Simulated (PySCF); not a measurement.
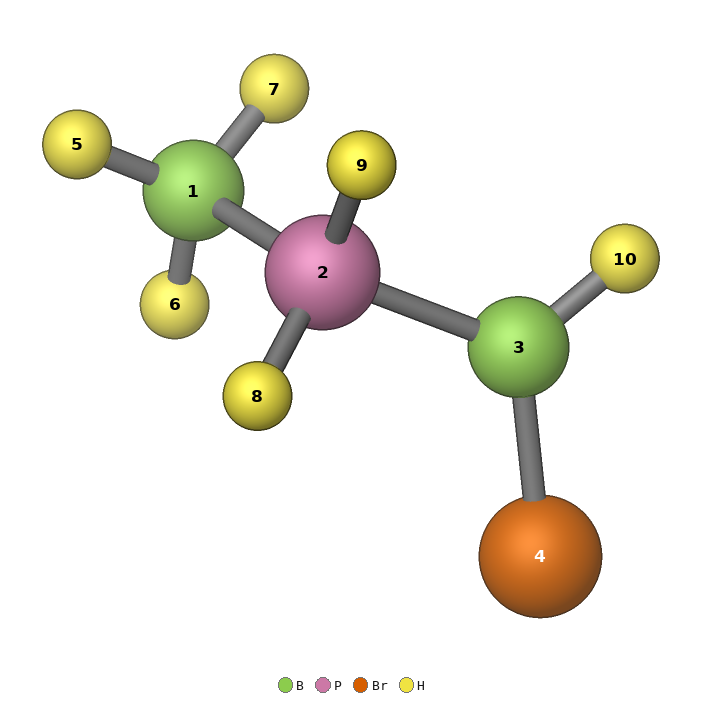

Numbered structure. The geometry was computed by an optimisation with PBE0-D3(BJ)/def2-SVP. No frequency run is at hand to confirm it as a minimum.

Which atoms are bonded, and how long are the bonds?

```tsv
bond	length (Å)	order
B1–P2	1.958	single
B1–H5	1.220	single
B1–H6	1.220	single
B1–H7	1.220	single
P2–B3	1.913	single
P2–H8	1.416	single
P2–H9	1.417	single
B3–Br4	1.883	single
B3–H10	1.202	single
```

Cost: the PBE0-D3(BJ)/def2-SVP geometry optimisation behind this (10 atoms in its input) took 24 s of wall time on one thread (processor not recorded).
